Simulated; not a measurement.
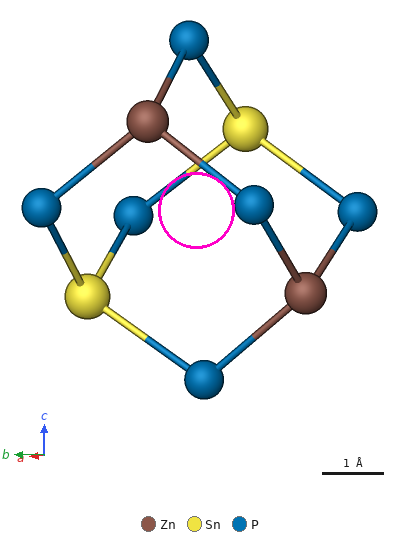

Perfect ZnSnP2. A ball-and-stick model of the atoms within 3.8 Å of one point, seen from a free direction.

Computed with an electronic-structure code, DFT, PBEsol, PAW, plane waves. (plane-wave cutoff 420 eV; k-point mesh 1 × 1 × 1; mesh shifted by (0.25, 0.25, 0.25); collinear spin) Fermi-Dirac smearing of 0.01 eV. A uniform background neutralises the charged cell. The axes drawn are those of the host's conventional cell.

An extra tin atom is put between the host's atoms (an interstitial) at the ringed place, in charge state +1. The supercell has 64 sites, and the atoms are relaxed at the host's cell.

> Predict the relaxed surroundings of the defect.

The Sn atom starts with 2 Zn at 2.43 to 2.44 Å, 2 Sn at 2.44 Å, 5 P at 2.67 to 2.83 Å around its place and ends with 5 P at 2.59 to 2.92 Å, 2 Zn at 2.63 Å, 2 Sn at 2.86 to 2.87 Å. Of the host's atoms, a zinc atom moves furthest from its site, by 0.33 Å. The Sn atom itself moves 0.27 Å from where it was put. The cell's net moment is 0.95 μB.

The relaxed defect, seen from the same direction:

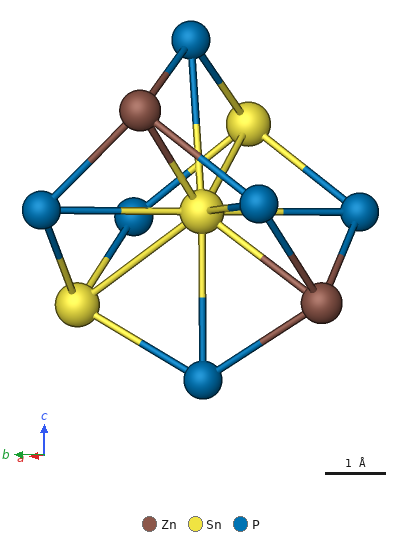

Limits of the set-up: the cell is charged, on a uniform background, and energies carry no finite-size correction.

Cost: the run behind this (65 atoms in its input, 2 SCF iterations) needed 34 s on one NVIDIA H100 GPU, with 4 threads of AMD EPYC 7R13. Launch command: `dft run in.yaml --threads 4 --pin off --max-ram 61750MiB --runs-dir r --events-out ev --progress --plain --backend cuda --devices 0, --max-vram 37GiB`. The machine was shared with other jobs. The program was a development build.
